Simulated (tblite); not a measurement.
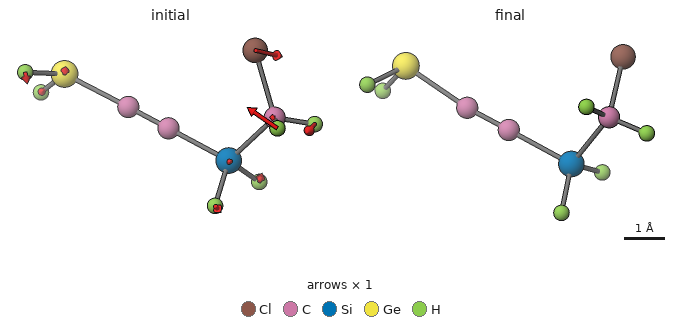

The structure of C3H6ClGeSi (multiplicity 2) before (left) and after (right) a relaxation, at one scale. The red arrows give the displacements, at their true length.

The picture is a ball-and-stick view, seen at a tilt.

All numbers below come from GFN2-xTB geometry optimisation, gas phase (tblite 0.8.0). 

**What changed between the two?**

The atom that moves furthest after the best rigid fit is the Cl atom (1.03 Å). By element the largest moves are Cl 1.03 Å, H 0.96 Å, Ge 0.27 Å, Si 0.16 Å, C 0.16 Å. Among the contacts that change: C–Si 1.793 → 1.847 Å, C–Si 1.869 → 1.917 Å, C–Ge 1.878 → 1.913 Å, H–Si 1.484 → 1.463 Å. Among the angles between lasting bonds that change: C–Ge–H 114.5° → 102.9°, H–Ge–H 114.8° → 103.4°, C–Ge–H 112.4° → 102.5°. Among other motions, groups turn about C–Si by about 50°. Over 98 geometry steps the energy falls by 0.483 eV.

Run time: the GFN2-xTB geometry optimisation behind this (12 atoms in its input) took 0.57 s of wall time on one thread of Arm Neoverse V2, with a peak memory of 0.18 GiB. The host was shared with other jobs.
